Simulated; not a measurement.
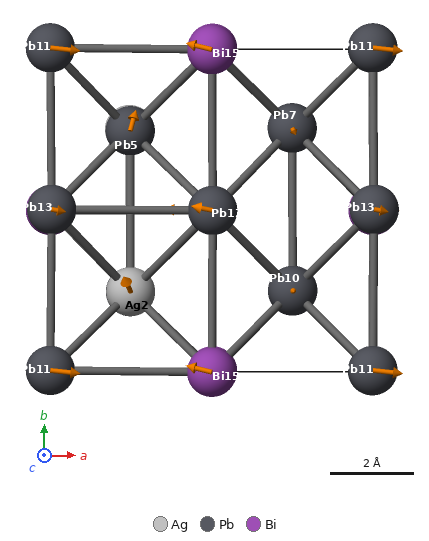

A relaxation of solid Ag$_{2}$Bi$_{3}$Pb$_{11}$ (a generated structure, set up in P1) (coarse preliminary run). The starting structure is drawn; orange arrows show the displacements (the part carried along by the change of the cell is left out), magnified 3 times.

A ball-and-stick model of the cell of the calculation (origin shifted), seen along the c axis.

Case: elements placed on the bcc lattice with unlike neighbours.

Method: DFT PBEsol, scalar-relativistic, plane waves, PAW.

Input file:
```yaml
crystal:
  lattice:
    - [7.86545832, 0.0, 0.0]
    - [0.0, 7.86545832, 0.0]
    - [0.0, 0.0, 7.86545832]
  atoms:
    - { symbol: Ag, position: [0.9952933639, 5.43148e-05, 0.9996616768] }
    - { symbol: Ag, position: [0.9991884326, 0.4970796003, 0.4965968294] }
    - { symbol: Pb, position: [0.4997555954, 0.0053692776, 0.0020945988] }
    - { symbol: Pb, position: [0.9982109169, 0.4971083054, 0.9998377064] }
    - { symbol: Pb, position: [0.9980884903, 0.9961205277, 0.5034705405] }
    - { symbol: Pb, position: [0.5008320266, 0.4992902906, 0.0001069141] }
    - { symbol: Pb, position: [0.5000453201, 0.0042122251, 0.5025219802] }
    - { symbol: Pb, position: [0.7483895031, 0.2519186732, 0.2525883269] }
    - { symbol: Pb, position: [0.2535132928, 0.7491746917, 0.252446593] }
    - { symbol: Pb, position: [0.5018633444, 0.5014260725, 0.5014166789] }
    - { symbol: Pb, position: [0.750173235, 0.2531747426, 0.7516568916] }
    - { symbol: Pb, position: [0.2530632691, 0.7491242851, 0.7484011268] }
    - { symbol: Pb, position: [0.7542926929, 0.7524547324, 0.7527606362] }
    - { symbol: Bi, position: [0.2526106775, 0.2511924152, 0.2521810678] }
    - { symbol: Bi, position: [0.2507496377, 0.2479091017, 0.754054393] }
    - { symbol: Bi, position: [0.750867567, 0.7496414312, 0.2489599472] }
  symmetry: { detect: false }
basis:
  ecutwfc: 420
kpoints:
  mp_grid: { grid: [2, 2, 2], shift: [0.5, 0.5, 0.5] }
hamiltonian:
  xc: pbesol
scf:
  occupations: { method: gaussian, width: 0.1 }
  lower_state_search: "off"
output:
  forces: true
  stress: true
  eigenvalues: true
relax:
  adjacent_minimum: "off"
  f_tol: 0.04
  max_steps: 50
  cell: { stress_tol: 0.3 }
```

Command:
```bash
dft run input.yaml --threads 4 --pin off --max-ram 9216MiB --backend cpu --events-out ev --progress --plain --runs-dir out
```

**Atoms of which element are displaced furthest, and by how much?**

Lead: up to 0.39 Å, against 0.22 Å for bismuth.

**What did the optimiser do to the structure, and how much energy did it gain?**

The energy falls by 65.3 meV per atom in 12 accepted moves (13 points after the start). The largest force component goes from 0.4 to 0.028 eV/Å. The pressure goes from −2.87 to 0.08 GPa. The SCF was repeated once at an unchanged geometry on a basis and grid sized afresh for the cell, which shifted the energy by 0.1 meV per atom at most. The largest move relative to the cell is that of Pb9, 0.39 Å along −a. Largest moves by element: Pb 0.39 Å, Bi 0.22 Å, Ag 0.21 Å. The volume changes by −5.2 %, with a 7.865 → 8.197 Å (+4.2 %), b 7.865 → 6.577 Å (−16.4 %), c 7.865 → 8.596 Å (+9.3 %), α 90.0° → 84.7°, β 90.0° → 89.7°, γ 90.0° → 89.5°. Some distances before and after: Pb3–Pb6 3.981 → 3.261 Å, Pb7–Pb10 3.955 → 3.265 Å, Ag2–Pb5 3.941 → 3.258 Å, Pb12–Bi15 3.943 → 3.281 Å. Bond angles that change, for instance: Pb12–Pb7–Bi16 108.3° → 125.2°, Pb3–Pb9–Pb10 110.2° → 93.9°, Ag2–Pb9–Pb4 69.4° → 85.4°. The space group stays P1 (No. 1).

Limits of the set-up: the k-point mesh may be coarse for a cell with partly filled bands.

Timing: the PBEsol cell relaxation behind this (16 atoms in its input) took 2.4 min (wall time) on 4 threads of Intel Xeon Platinum 8259CL (Skylake/Cascade Lake), with a peak memory of 1.7 GiB. The host was shared, and the program was a development build.
